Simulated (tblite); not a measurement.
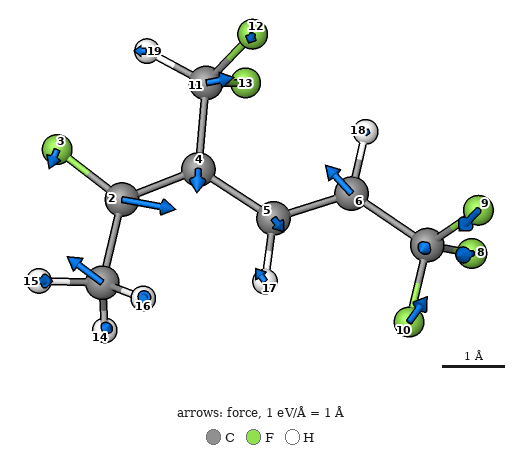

Starting geometry of C₇H₆F₆ with the computed forces as blue arrows. The picture is a ball-and-stick view, seen at a tilt.

Method: GFN2-xTB geometry optimisation, gas phase in tblite. 

**Is this structure relaxed? If not, where do the atoms go?**

It isn't relaxed: the largest force vector, on a C atom, is 0.94 eV/Å. The final displacements follow the starting forces only in part (cosine between the two patterns 0.47). Over 40 geometry steps the energy falls by 1.92 kcal/mol. The atom that moves furthest after the best rigid fit is an F atom (0.066 Å). By element the largest moves are F 0.066 Å, C 0.049 Å, H 0.048 Å. Among the contacts that change: C–F 1.361 → 1.345 Å, C–C 1.465 → 1.449 Å, C–C 1.356 → 1.344 Å, C–H 1.099 → 1.087 Å. Bond angles that change, for instance: C–C–C 125.5° → 121.9°, C–C–F 116.2° → 113.0°, C–C–H 121.7° → 124.6°. The run took 0.32 s on 2 threads of AMD EPYC 7B13, with other jobs on the host.
